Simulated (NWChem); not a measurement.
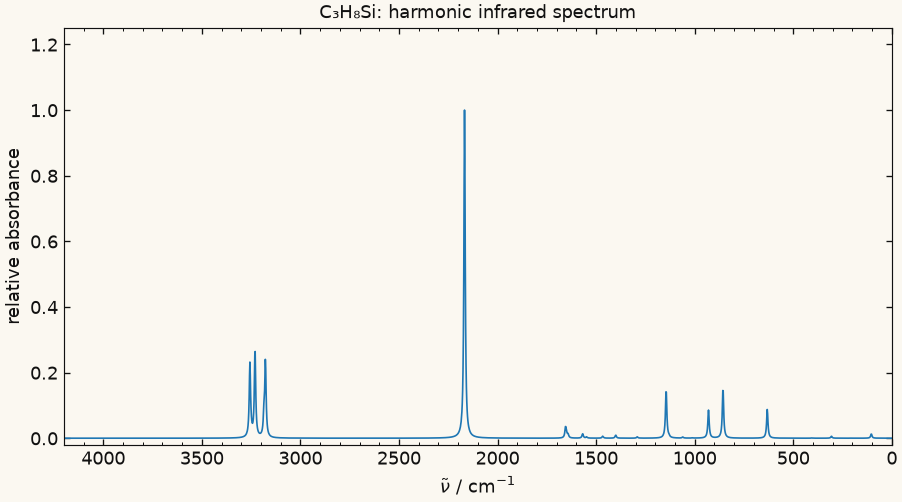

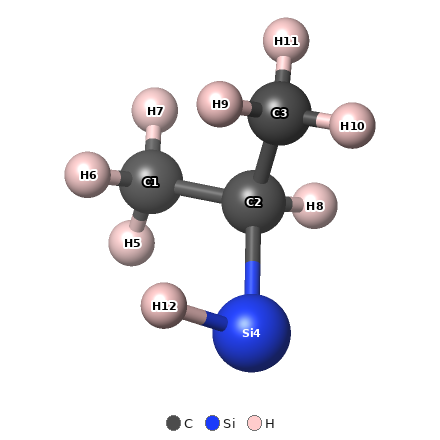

Infrared spectrum of C₃H₈Si, SMILES CC(C)[SiH]. Unscaled harmonic wavenumbers and double-harmonic intensities, HF/6-31G(d) with NWChem, at a geometry relaxed at this level, isolated molecule. Modes within 2 cm⁻¹ of each other count as one line, with their intensities summed. Lorentzian lines of 8 cm⁻¹ full width. Close modes add up in the curve.

Which lines are the most intense?

Answer. 2167.6 cm⁻¹ (354.1 km/mol), 3230.5 cm⁻¹ (94.0 km/mol) and 3177.7 cm⁻¹ (80.0 km/mol).

Which is the highest mode?

Answer. 3256.5 cm⁻¹ (78.7 km/mol).

List the modes.

Answer.
| cm⁻¹ | km/mol |
| --- | --- |
| 104.2 | 4.6 |
| 203.8 | 0.1 |
| 255.0 | 0.1 |
| 282.1 | 0.0 |
| 306.3 | 2.1 |
| 406.0 | 0.2 |
| 632.0 | 31.0 |
| 856.6 | 54.0 |
| 930.1 | 30.1 |
| 1011.8 | 0.2 |
| 1060.8 | 1.1 |
| 1130.3 | 1.2 |
| 1145.0 | 52.5 |
| 1291.5 | 1.4 |
| 1400.7 | 3.2 |
| 1466.5 | 2.1 |
| 1548.3 | 1.3 |
| 1568.5 | 4.7 |
| 1633.9 | 0.0 |
| 1642.5 | 3.5 |
| 1650.5 | 3.4 |
| 1655.4 | 11.2 |
| 2167.6 | 354.1 |
| 3177.7 (×2) | 80.0 |
| 3185.1 | 21.4 |
| 3230.5 (×2) | 94.0 |
| 3250.3 | 2.8 |
| 3256.5 | 78.7 |

Note: closed-shell singlet; other spin states weren't compared here; double-zeta basis; Hartree-Fock puts harmonic wavenumbers well above measured bands, often by about a tenth and by far more where static correlation matters.

Time and hardware: the NWChem run behind this (12 atoms in its input) took 10 min on one thread of Intel Xeon at 2.6 GHz (Ice Lake). The command was `nwchem input.nw > input.out`. The host was shared, so the time is rough.
